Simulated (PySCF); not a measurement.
# CH6N (charge +2): single-point calculation

CH6N, charge +2, multiplicity 2, computed with B3LYP/6-31G*, UKS (PySCF 2.14.0).

The geometry is that of the parent species in another charge or spin state. The geometry comes from this level: PBE0-D4/def2-TZVP.

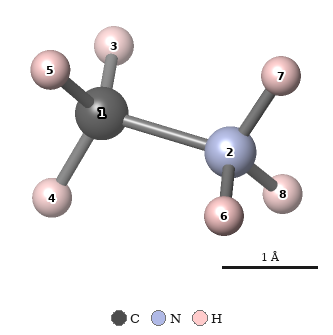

The input geometry (ball-and-stick view, seen at a tilt; atoms are numbered from 1 in the order of the input).

### The input (run.py)
```python
from pyscf import gto, dft

mol = gto.Mole()
mol.atom = 'geometry.xyz'
mol.verbose = 3
mol.spin = 1
mol.max_memory = 1860
mol.charge = 2
mol.basis = '6-31g*'
mol.build()

mf = dft.UKS(mol)
mf.xc = 'b3lyp'
mf.grids.level = 5
mf.conv_tol = 1e-10
mf.kernel()
if not mf.converged:
    mf = mf.newton().run(mf.mo_coeff, mf.mo_occ)

e_tot = mf.e_tot
print('E(%s) = %.9f' % ('B3LYP', e_tot))
```

### File geometry.xyz
```
8
CH6N
C     -0.225100     0.293000    -0.663400
N      0.218700    -0.284600     0.644500
H     -0.041000    -0.440800    -1.444600
H     -1.286800     0.519400    -0.597800
H      0.345600     1.199300    -0.851500
H      0.065500     0.371300     1.413900
H      1.214900    -0.515300     0.632300
H     -0.291800    -1.142300     0.866700
```

Run on 1 thread of Arm Neoverse V1, 24 GiB of memory available, shared host.

Run as:
```bash
OMP_NUM_THREADS=1 python run.py
```

### Log
```
WARN: HOMO -0.420413115265527 >= LUMO -0.420413115265527

converged SCF energy = -95.4582450016776  <S^2> = 0.75334108  2S+1 = 2.0033383
E(B3LYP) = -95.458245002
```

### Key numbers

- outcome: converged
- total energy: −95.458245 hartree
- basis functions: 40
- ⟨S²⟩: 0.753
- wall time: 16 s
- peak memory: 0.27 GiB

### Notes

Further notes kept with the run: dipole of an ion depends on the origin.
